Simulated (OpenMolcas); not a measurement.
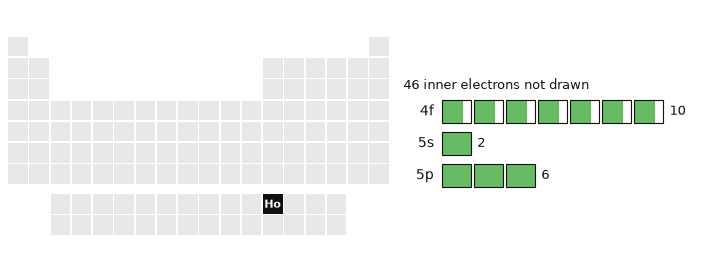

Figure 1. Left, the place of holmium in the periodic table; right, the outer shells of the leading configuration of the lowest level: a box for each of the 2l + 1 orbitals, shaded by the share of the shell that is filled, with the electron count at the right.

Multiconfigurational calculation: Ho³⁺ complex (part 1 of 2)

- system: Ho³⁺ with 6 ligands (O; trigonal antiprism, 2.28 Å), neutralised by 6 outer point charges of +1.5 e, whose field is part of the energies.
- method: state-averaged CASSCF, active space 10 electrons in the shell 4f, basis ANO-RCC-VTZP on the metal and ANO-RCC-VDZP on the ligands, DKH2 scalar Hamiltonian, spin-orbit coupling by RASSI with atomic mean-field integrals (OpenMolcas)

## Input
```
&GATEWAY
Coord
7

Ho 0.0 0.0 0.0
O 0.000000 1.836123 1.351685
O -1.590129 -0.918062 1.351685
O 1.590129 -0.918062 1.351685
O 0.000000 -1.836123 -1.351685
O 1.590129 0.918062 -1.351685
O -1.590129 0.918062 -1.351685
Basis=Ho.ANO-RCC-VTZP,O.ANO-RCC-VDZP
Group=XYZ
NoMove
AngMom=0.0 0.0 0.0
AMFI
RICD
XField
3 Angstrom 0
0.000000 3.768884 2.774511 1.500000
3.263949 -1.884443 2.774511 1.500000
3.263949 1.884443 -2.774511 1.500000
&SEWARD
&RASSCF
FileOrb=start.orb
Symmetry=1
Spin=5
nActEl=10 0 0
Inactive=30 27
Ras2=0 7
CIRoot=35 35 1
SDav=35
CIMx=300
Iter=150 100
PrWF=0.3
OrbListing=Nothing
MaxOrb=0
LevShft=1.0
>>> COPY $Project.JobIph JOB001
&RASSCF
FileOrb=start.orb
Symmetry=1
Spin=3
nActEl=10 0 0
Inactive=30 27
Ras2=0 7
CIRoot=162 162 1
SDav=210
CIMx=300
Iter=150 100
PrWF=0.3
OrbListing=Nothing
MaxOrb=0
CIOnly
LevShft=1.0
>>> COPY $Project.JobIph JOB002
&RASSCF
FileOrb=start.orb
Symmetry=1
Spin=1
nActEl=10 0 0
Inactive=30 27
Ras2=0 7
CIRoot=162 162 1
SDav=196
CIMx=300
Iter=150 100
PrWF=0.3
OrbListing=Nothing
MaxOrb=0
CIOnly
LevShft=1.0
>>> COPY $Project.JobIph JOB003
&RASSI
NrOfJobIphs=3 30 106 31
1 2 3 4 5 6 7 8 9 10 11 12 13 14 15 16 17 18 19 20 21 22 23 24 25 26 27
28 29 30
1 2 3 4 5 6 7 8 9 10 11 12 13 14 15 16 17 18 19 20 21 22 23 24 25 26 27
28 29 30 31 32 33 34 35 36 37 38 39 40 41 42 43 44 45 46 47 48 49 50 51
52 53 54 55 56 57 58 59 60 61 62 63 64 65 66 67 68 69 70 71 72 73 74 75
76 77 78 79 80 81 82 83 84 85 86 87 88 89 90 91 92 93 94 95 96 97 98 99
100 101 102 103 104 105 106
1 2 3 4 5 6 7 8 9 10 11 12 13 14 15 16 17 18 19 20 21 22 23 24 25 26 27
28 29 30 31
IphNames
JOB001
JOB002
JOB003
EJob
SpinOrbit
DIPRint=1.0
SOCoupling=1000.0
Subsets=2
Property=9
'ANGMOM' 1 'ANGMOM' 2 'ANGMOM' 3 'MLTPL  1' 1 'MLTPL  1' 2 'MLTPL  1' 3
'AMFI' 1 'AMFI' 2 'AMFI' 3
SOProperty=3
'ANGMOM' 1 'ANGMOM' 2 'ANGMOM' 3
```

The file start.orb holds starting orbitals from an earlier step. A driver script formed the levels outside the program, from RASSI's spin-orbit matrix and the active-space energies, averaged over the components of each term or state.

Launched with:
```bash
OMP_NUM_THREADS=1 MOLCAS_MEM=2457 MOLCAS_PROJECT=a pymolcas a.inp > a.log  # once for each step of the input, in one work folder
```

## Log (extracts)
```
--- SEWARD ---
Basis set label: HO.ANO-RCC...8S7P5D3F2G1H.

      Electronic valence basis set:
      ------------------
      Associated Effective Charge  67.000000 au
      Associated Actual Charge     67.000000 au
      Nuclear Model: Point charge

      Shell  nPrim  nBasis  Cartesian Spherical Contaminant
         s      25       8        X
         p      22       7        X
         d      15       5                 X
         f      11       3                 X
         g       4       2                 X
         h       2       1                 X
                  Relativistic Douglas-Kroll-Hess integrals:
                    - DKH order of Hamiltonian: 2
                    - DKH order of Properties : 0
                  Atomic mean-field integrals
--- RASSCF ---
Wave function specifications:
      -----------------------------

      Number of closed shell electrons         114
      Number of electrons in active shells      10
      Max number of holes in RAS1 space          0
      Max nr of electrons in RAS3 space          0
      Number of inactive orbitals               57
      Number of active orbitals                  7
      Number of secondary orbitals             124
      Spin quantum number                      2.0
      State symmetry                             1
Orbital specifications:
      -----------------------

      Symmetry species                           1   2
                                                ag  au
      Frozen orbitals                            0   0
      Inactive orbitals                         30  27
      Active orbitals                            0   7
      RAS1 orbitals                              0   0
      RAS2 orbitals                              0   7
      RAS3 orbitals                              0   0
      Secondary orbitals                        63  61
      Deleted orbitals                           0   0
      Number of basis functions                 93  95
      Number of CSFs                            35
      Number of root(s) required                35
      Iter CI   SX   CI       RASSCF       Energy    max ROT     max BLB   max BLB  Level Ln srch  Step   QN
          iter iter root      energy       change     param      element    value   shift minimum  type update
 Nr of preliminary CI iterations:   1
      Total energies have been shifted. Add               -13000.00 au
        1   1   12    0   -55.15493324    0.00E+00  -7.69E-02   15  70 2 -6.33E-01*  1.57   0.00    SX    NO
        2   1   14    0   -57.46385030   -2.31E+00* -6.23E-02   19  69 1 -3.30E-01*  1.04   0.00    SX    NO
        3   1   15    0   -58.28544626   -8.22E-01* -2.64E-02   19  69 1 -1.02E-01*  0.97   0.00    SX    NO
        4   1   15    0   -58.44357877   -1.58E-01*  2.23E-02   24  87 2  6.09E-02*  0.86   0.00    SX    NO
        5   1   15    0   -58.51536405   -7.18E-02*  4.96E-02   16  64 2 -4.74E-02*  0.90   2.50    QN   YES
        6   1   14    0   -58.61089394   -9.55E-02*  3.85E-02   16  64 2 -3.17E-02*  0.87   1.69    QN   YES
        7   1   14    0   -58.64827736   -3.74E-02*  2.47E-02   17  67 1 -2.74E-02*  0.90   1.59    QN   YES
        8   1   13    0   -58.66433737   -1.61E-02*  1.63E-02   24  87 2 -2.38E-02*  0.90   1.79    QN   YES
        9   1   13    0   -58.67359032   -9.25E-03*  9.42E-03   14  69 2 -1.11E-02*  0.90   1.64    LS   YES
       10   1   13    0   -58.67523574   -1.65E-03*  5.06E-03   15  63 2  1.01E-02*  0.91   1.11    QN   YES
        ...
       20   1    8    0   -58.68013184   -1.85E-07* -2.26E-05   20  45 1  4.00E-05   0.90   1.28    QN   YES
       21   1    7    0   -58.68013187   -3.13E-08*  1.78E-05   20  45 1  2.69E-05   0.90   1.44    QN   YES
       22   1    7    0   -58.68013188   -1.08E-08*  1.87E-05   20  45 1  1.61E-05   0.90   1.49    QN   YES
       23   1    7    0   -58.68013189   -5.69E-09   1.76E-05   20  60 1  1.27E-05   0.90   1.89    QN   YES
      Convergence after 23 iterations
       24   1    7    0   -58.68013189   -3.86E-09   1.76E-05   17  64 2  9.68E-06   0.90   1.89    QN   YES
      Natural orbitals and occupation numbers for root  1
      sym 2:   1.572729   1.410318   1.127230   1.781291   1.132236   1.475083   1.501112
      Natural orbitals and occupation numbers for root  2
      sym 2:   1.483592   1.578188   1.412959   1.779656   1.137844   1.120799   1.486961
      Natural orbitals and occupation numbers for root  3
      sym 2:   1.686259   1.190836   1.175097   1.369191   1.525799   1.452007   1.600811
::    RASSCF root number  1 Total energy: -13058.76153747
::    RASSCF root number  2 Total energy: -13058.76153747
::    RASSCF root number  3 Total energy: -13058.76149044
::    RASSCF root number  4 Total energy: -13058.76149044
::    RASSCF root number  5 Total energy: -13058.76148828
::    RASSCF root number  6 Total energy: -13058.76146028
::    RASSCF root number  7 Total energy: -13058.76088436
::    RASSCF root number  8 Total energy: -13058.76085467
::    RASSCF root number  9 Total energy: -13058.76085467
::    RASSCF root number 10 Total energy: -13058.76080469
::    RASSCF root number 11 Total energy: -13058.76075181
::    RASSCF root number 12 Total energy: -13058.76075181
::    RASSCF root number 13 Total energy: -13058.76066451
::    RASSCF root number 14 Total energy: -13058.68049333
::    RASSCF root number 15 Total energy: -13058.68049333
::    RASSCF root number 16 Total energy: -13058.68039235
::    RASSCF root number 17 Total energy: -13058.68014913
::    RASSCF root number 18 Total energy: -13058.68010737
::    RASSCF root number 19 Total energy: -13058.68010737
::    RASSCF root number 20 Total energy: -13058.67986339
::    RASSCF root number 21 Total energy: -13058.67951319
::    RASSCF root number 22 Total energy: -13058.63486751
::    RASSCF root number 23 Total energy: -13058.63482179
::    RASSCF root number 24 Total energy: -13058.63482179
::    RASSCF root number 25 Total energy: -13058.63371986
::    RASSCF root number 26 Total energy: -13058.63371986
::    RASSCF root number 27 Total energy: -13058.63332294
::    RASSCF root number 28 Total energy: -13058.63332294
::    RASSCF root number 29 Total energy: -13058.63326885
::    RASSCF root number 30 Total energy: -13058.63273344
--- RASSCF ---
Wave function specifications:
      -----------------------------

      Number of closed shell electrons         114
      Number of electrons in active shells      10
      Max number of holes in RAS1 space          0
      Max nr of electrons in RAS3 space          0
      Number of inactive orbitals               57
      Number of active orbitals                  7
      Number of secondary orbitals             124
      Spin quantum number                      1.0
      State symmetry                             1
Orbital specifications:
      -----------------------

      Symmetry species                           1   2
                                                ag  au
      Frozen orbitals                            0   0
      Inactive orbitals                         30  27
      Active orbitals                            0   7
      RAS1 orbitals                              0   0
      RAS2 orbitals                              0   7
      RAS3 orbitals                              0   0
      Secondary orbitals                        63  61
      Deleted orbitals                           0   0
      Number of basis functions                 93  95
      Number of CSFs                           210
      Number of root(s) required               162
      Iter CI   SX   CI       RASSCF       Energy    max ROT     max BLB   max BLB  Level Ln srch  Step   QN
          iter iter root      energy       change     param      element    value   shift minimum  type update
 Nr of preliminary CI iterations:   1
        1   1    0    0-13058.57003406    0.00E+00   0.00E+00   34  41 2 -1.06E-02*  0.00   0.00    SX    NO
      Natural orbitals and occupation numbers for root  1
      sym 2:   1.446824   1.443182   1.431762   1.409239   1.423471   1.408793   1.436729
      Natural orbitals and occupation numbers for root  2
      sym 2:   1.449619   1.409318   1.416230   1.422188   1.440247   1.442549   1.419850
      Natural orbitals and occupation numbers for root  3
      sym 2:   1.446998   1.419518   1.419515   1.420461   1.428556   1.428562   1.436390
::    RASSCF root number  1 Total energy: -13058.66468256
::    RASSCF root number  2 Total energy: -13058.66468256
::    RASSCF root number  3 Total energy: -13058.66468247
::    RASSCF root number  4 Total energy: -13058.66467068
::    RASSCF root number  5 Total energy: -13058.66467068
::    RASSCF root number  6 Total energy: -13058.66465474
::    RASSCF root number  7 Total energy: -13058.66464232
::    RASSCF root number  8 Total energy: -13058.66456210
::    RASSCF root number  9 Total energy: -13058.66456024
::    RASSCF root number 10 Total energy: -13058.66456024
::    RASSCF root number 11 Total energy: -13058.66454986
::    RASSCF root number 12 Total energy: -13058.66454986
::    RASSCF root number 13 Total energy: -13058.66454089
::    RASSCF root number 14 Total energy: -13058.66452553
::    RASSCF root number 15 Total energy: -13058.66452553
::    RASSCF root number 16 Total energy: -13058.63812509
::    RASSCF root number 17 Total energy: -13058.63812509
::    RASSCF root number 18 Total energy: -13058.63808301
::    RASSCF root number 19 Total energy: -13058.63793492
::    RASSCF root number 20 Total energy: -13058.63793427
::    RASSCF root number 21 Total energy: -13058.63793427
::    RASSCF root number 22 Total energy: -13058.63746401
::    RASSCF root number 23 Total energy: -13058.63746401
::    RASSCF root number 24 Total energy: -13058.63732477
::    RASSCF root number 25 Total energy: -13058.63732477
::    RASSCF root number 26 Total energy: -13058.63726080
::    RASSCF root number 27 Total energy: -13058.62764211
::    RASSCF root number 28 Total energy: -13058.62764211
::    RASSCF root number 29 Total energy: -13058.62761569
::    RASSCF root number 30 Total energy: -13058.62758259
--- RASSCF ---
Wave function specifications:
      -----------------------------

      Number of closed shell electrons         114
      Number of electrons in active shells      10
      Max number of holes in RAS1 space          0
      Max nr of electrons in RAS3 space          0
      Number of inactive orbitals               57
      Number of active orbitals                  7
      Number of secondary orbitals             124
      Spin quantum number                      0.0
      State symmetry                             1
Orbital specifications:
      -----------------------

      Symmetry species                           1   2
                                                ag  au
      Frozen orbitals                            0   0
      Inactive orbitals                         30  27
      Active orbitals                            0   7
      RAS1 orbitals                              0   0
      RAS2 orbitals                              0   7
      RAS3 orbitals                              0   0
      Secondary orbitals                        63  61
      Deleted orbitals                           0   0
      Number of basis functions                 93  95
      Number of CSFs                           196
      Number of root(s) required               162
      Iter CI   SX   CI       RASSCF       Energy    max ROT     max BLB   max BLB  Level Ln srch  Step   QN
          iter iter root      energy       change     param      element    value   shift minimum  type update
 Nr of preliminary CI iterations:   1
        1   1    0    0-13058.48838285    0.00E+00   0.00E+00   34  41 2 -1.85E-02*  0.00   0.00    SX    NO
      Natural orbitals and occupation numbers for root  1
      sym 2:   1.500829   1.313547   1.585253   1.056832   1.585262   1.313547   1.644731
      Natural orbitals and occupation numbers for root  2
      sym 2:   1.516991   1.323597   1.260174   1.124115   1.772265   1.399671   1.603187
      Natural orbitals and occupation numbers for root  3
      sym 2:   1.433076   1.375556   1.762571   1.128237   1.280556   1.352553   1.667451
::    RASSCF root number  1 Total energy: -13058.60580306
::    RASSCF root number  2 Total energy: -13058.60578049
::    RASSCF root number  3 Total energy: -13058.60578049
::    RASSCF root number  4 Total energy: -13058.60573501
::    RASSCF root number  5 Total energy: -13058.60573501
::    RASSCF root number  6 Total energy: -13058.60570609
::    RASSCF root number  7 Total energy: -13058.60565850
::    RASSCF root number  8 Total energy: -13058.60565850
::    RASSCF root number  9 Total energy: -13058.60564544
::    RASSCF root number 10 Total energy: -13058.60561265
::    RASSCF root number 11 Total energy: -13058.60561265
::    RASSCF root number 12 Total energy: -13058.60546342
::    RASSCF root number 13 Total energy: -13058.60544579
::    RASSCF root number 14 Total energy: -13058.60539974
::    RASSCF root number 15 Total energy: -13058.60539974
::    RASSCF root number 16 Total energy: -13058.60535876
::    RASSCF root number 17 Total energy: -13058.60535876
::    RASSCF root number 18 Total energy: -13058.58835737
::    RASSCF root number 19 Total energy: -13058.58835700
::    RASSCF root number 20 Total energy: -13058.58835700
::    RASSCF root number 21 Total energy: -13058.58751200
::    RASSCF root number 22 Total energy: -13058.58751200
::    RASSCF root number 23 Total energy: -13058.57550462
::    RASSCF root number 24 Total energy: -13058.57502751
::    RASSCF root number 25 Total energy: -13058.57491289
::    RASSCF root number 26 Total energy: -13058.57491289
::    RASSCF root number 27 Total energy: -13058.57452567
::    RASSCF root number 28 Total energy: -13058.57452567
::    RASSCF root number 29 Total energy: -13058.57352960
::    RASSCF root number 30 Total energy: -13058.57352959
```

(Continued in part 2.) Outcome of the run: converged.

Timing: the OpenMolcas run behind this (7 atoms in its input) took 2.4 min (wall time) on one thread of Arm Neoverse V1. The host was shared, so the time is rough.
